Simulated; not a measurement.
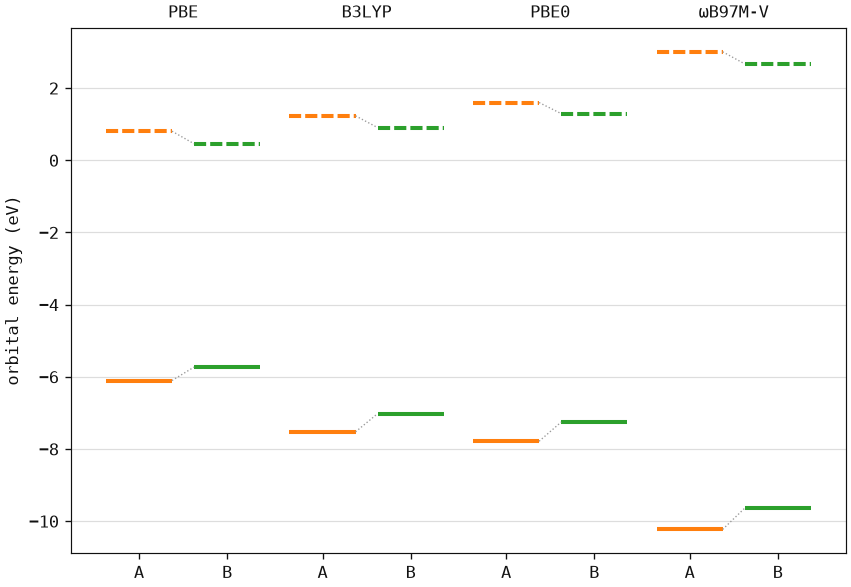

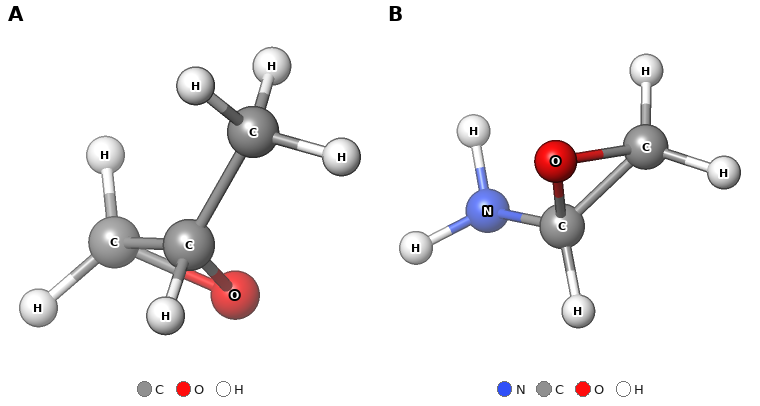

One change: A, C₃H₆O (SMILES C[C@H]1CO1), becomes B, C₂H₅NO (SMILES N[C@H]1CO1). CH₃ on C is replaced by NH₂. HOMO (solid) and LUMO (dashed) computed in def2-TZVPP at PBE0-D4/def2-TZVP geometries, both minima by their frequencies, gas phase. Empty levels above zero depend strongly on the basis.

> What does the change do to HOMO and LUMO?

PBE: the HOMO rises by 0.37 eV, the LUMO falls by 0.35 eV, and the separation goes from 6.91 to 6.19 eV. B3LYP: the HOMO rises by 0.50 eV, the LUMO falls by 0.33 eV, and the separation goes from 8.76 to 7.93 eV. PBE0: the HOMO rises by 0.53 eV, the LUMO falls by 0.31 eV, and the separation goes from 9.38 to 8.55 eV. ωB97M-V: the HOMO rises by 0.59 eV, the LUMO falls by 0.34 eV, and the separation goes from 13.23 to 12.31 eV.

> Do the functionals agree on the effect?

They agree on the direction for both levels; the HOMO shift lies between 0.37 and 0.59 eV and the LUMO shift between −0.35 and −0.31 eV, while the separations themselves differ by up to 6.3 eV between functionals.
